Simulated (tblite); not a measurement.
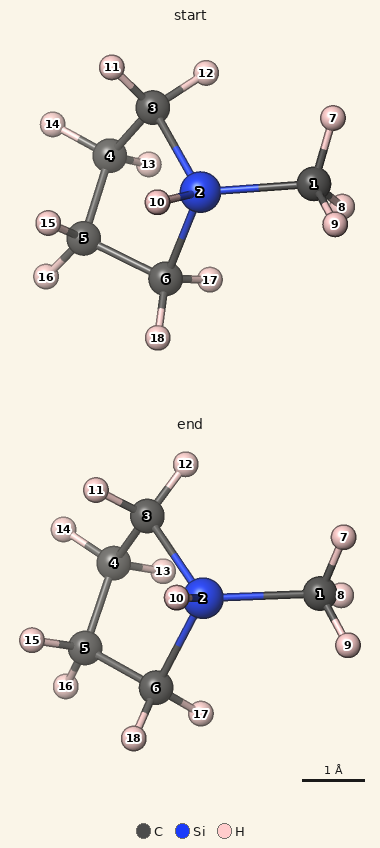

The structure of C5H12Si before (top) and after (bottom) a relaxation, at one scale.

A ball-and-stick model, seen at a tilt.

Computed with GFN2-xTB geometry optimisation, gas phase in tblite 0.8.0. 

Question: Summarise the run.

Answer: The energy falls by 13.1 kcal/mol in 82 geometry steps. The atom that moves furthest after the best rigid fit is H17 (0.57 Å). By element the largest moves are H 0.57 Å, C 0.30 Å, Si 0.13 Å. Among the contacts that change: C1–Si2 1.847 → 1.899 Å, Si2–C3 1.862 → 1.910 Å, C1–H7 1.122 → 1.085 Å, Si2–C6 1.884 → 1.909 Å. Bond angles that change, for instance: Si2–C3–H12 104.9° → 115.0°, Si2–C6–C5 95.2° → 104.1°, H17–C6–H18 115.3° → 106.9°. Among other motions, torsion angles change about C1–Si2 by about 25°, Si2–C3 by about 20°, C5–C6 by about 20°. The run took 0.5 s on 1 thread of Intel(R) Xeon(R) Platinum 8488C (shared host).
